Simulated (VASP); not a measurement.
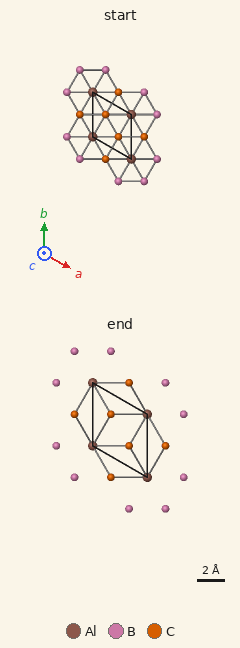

The structure of a crystal of AlB2C2 (a generated structure, set up in P6/mmm) before (top) and after (bottom) a relaxation, at one scale.

A ball-and-stick model of the cell of the calculation, seen along the c axis.

The run lets cell and atoms move.

These are results of VASP, Kohn-Sham DFT of a periodic cell, PBE, VASP PAW PBE potentials, recommended, not measurements.

Input file:
```
  PREC = Accurate
  ENCUT = 600
  EDIFF = 1E-7
  ISMEAR = 0
  SIGMA = 0.1
  LREAL = False
  LASPH = True
  NELM = 80
  ALGO = Normal
  ISIF = 3
  LWAVE = False
  LCHARG = False
  GGA = PE
  IBRION = 2
  NSW = 90
  EDIFFG = -0.04
```

Launched with:
```bash
cat potpaw_PBE.64/Al/POTCAR potpaw_PBE.64/B/POTCAR potpaw_PBE.64/C/POTCAR > POTCAR
mpirun -np 1 vasp_std > vasp.out
```

What changed between the two?

Answer. After 39 geometry steps the energy has fallen by 6.757 eV per cell of the calculation. All forces vanish by symmetry, so only the cell relaxes. The pressure goes from −5.61 to −0.11 GPa. The atoms keep their places relative to the cell (all moves are under 0.005 Å). Cell: a = b 3.371 → 4.766 Å (+41.4 %), c 5.687 → 2.823 Å (−50.4 %). Volume −0.8 %. Some distances before and after: Al–Al 5.687 → 2.823 Å, B–C 2.844 → 1.411 Å, C–C 1.946 → 2.752 Å, B–B 1.946 → 2.752 Å. New near contacts form: B–C (2.84 → 1.41 Å). Near contacts open: Al–B (1.95 → 2.75 Å), B–B (1.95 → 2.75 Å). The space group stays P6/mmm (No. 191).

Timing: the PBE cell relaxation behind this (5 atoms in its input) took 4.6 min (wall time) on one MPI rank of Intel Xeon 6975P-C (Granite Rapids). The host was shared with other jobs.
